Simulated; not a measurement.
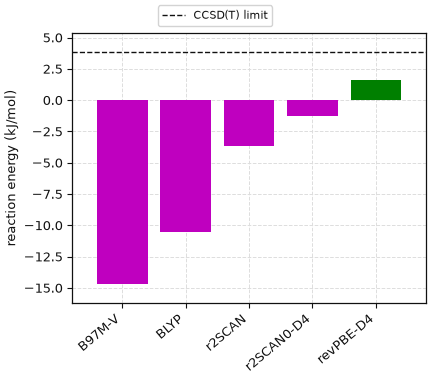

Electronic reaction energy of Ge₂H₆Te ([GeH3][Te][GeH3]) + HCl (Cl) → GeH₃Cl ([Cl][GeH3]) + GeH₄Te ([GeH3][TeH]) (SMILES in brackets) at several levels (functionals in def2-TZVPP unless a basis is named), isolated molecules at PBE0-D4 triple-zeta geometries, minima by their frequencies, no zero-point or thermal terms. The line is frozen-core CCSD(T) at the basis limit (MP2 extrapolated from triple and quadruple zeta, plus CCSD(T) less MP2 in a smaller set). No dispersion term is added to BLYP and r2SCAN. Core potentials past Kr. The limit lies 4.7 kJ/mol from CCSD(T)/def2-TZVPP, so the line itself is uncertain by a part of that.

Which level comes closest to the line (CCSD(T) limit), and which misses most?

Closest revPBE-D4 (1.6 kJ/mol), against 3.9 kJ/mol; farthest B97M-V (−14.7 kJ/mol).

What range do the values span, the line included?

From −14.7 kJ/mol (B97M-V) to 3.9 kJ/mol (CCSD(T) limit).

Note: no scalar relativity up to krypton; outer-core shells are correlated without core-valence functions, which makes the correlated values less sure; spin-orbit coupling is left out, and with Te it can shift these values.
